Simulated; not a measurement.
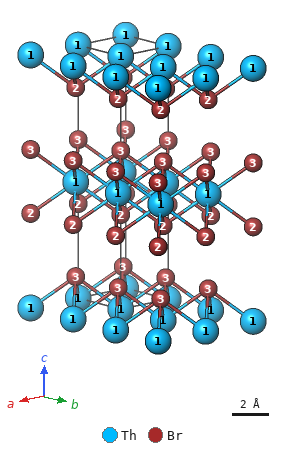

Solid ThBr2 (built on the MoSi2 type), before the relaxation. A ball-and-stick model of the conventional cell (2 times the calculation's cell), repeated 2 × 3 × 1 with one cell outlined, seen from a free direction. Lengths and directions refer to the drawn axes.

These are results of DFT PBE, scalar-relativistic, plane waves, PAW, not measurements.

Input
```yaml
crystal:
  lattice:
    - [-1.7948233018, 1.7948233018, 7.3238241701]
    - [1.7948233018, -1.7948233018, 7.3238241701]
    - [1.7948233018, 1.7948233018, -7.3238241701]
  atoms:
    - { symbol: Th, position: [0.0, 0.0, 0.0] }
    - { symbol: Br, position: [0.3736456635, 0.3736456635, 0.0] }
    - { symbol: Br, position: [0.6263543365, 0.6263543365, 0.0] }
basis:
  ecutwfc: 420
  ecutrho_ratio: 4
kpoints:
  mp_grid: { grid: [14, 14, 14] }
hamiltonian:
  xc: pbe
scf:
  occupations: { method: gaussian, width: 0.05 }
output:
  forces: true
  stress: true
  eigenvalues: true
relax:
  f_tol: 0.01
  max_steps: 40
  cell: { stress_tol: 0.1, fix: [volume] }
```

Run as
```bash
dft run input.yaml --threads 2 --pin off --max-ram 3072MiB --backend cpu --events-out ev --progress --plain --runs-dir out
```

Question: Where does the relaxation end?

Answer: After 2 accepted moves (3 points after the start) the energy has fallen by 0.3 meV per atom. Largest force component: 0.047 eV/Å at the start, 0.0026 eV/Å at the end. Pressure: 0.19 GPa at the start and 0.20 GPa at the end. At 1 point the geometry stayed and the basis and grid were re-selected for the new cell (energy shift of less than 0.05 meV per atom at most each time). The largest moves relative to the cell, 0.007 Å, are those of Br2 and Br3. Br2 goes along +c. Th stays in place. The drawn cell changes at constant volume: a = b 3.590 → 3.599 Å (+0.2 %), c 14.648 → 14.575 Å (−0.5 %). Some distances before and after: Th1–Th1 3.590 → 3.599 Å, Th1–Br2 3.141 → 3.137 Å. The space group stays I4/mmm (No. 139).

Final geometry:

```
Th Br
1.0
    -1.79928    1.79928    7.28759
     1.79928   -1.79928    7.28759
     1.79928    1.79928   -7.28759
Th Br
1 2
Cartesian
  1.7993 1.7993 7.2876
  1.7993 1.7993 -1.8350
  0.0000 0.0000 9.1226
```

Cost: the PBE fixed-volume relaxation behind this (3 atoms in its input) took 1.7 min (wall time) on 2 threads of Arm Neoverse N1, with a peak memory of 0.64 GiB. The host was shared, so the time is rough. The program was a development build.
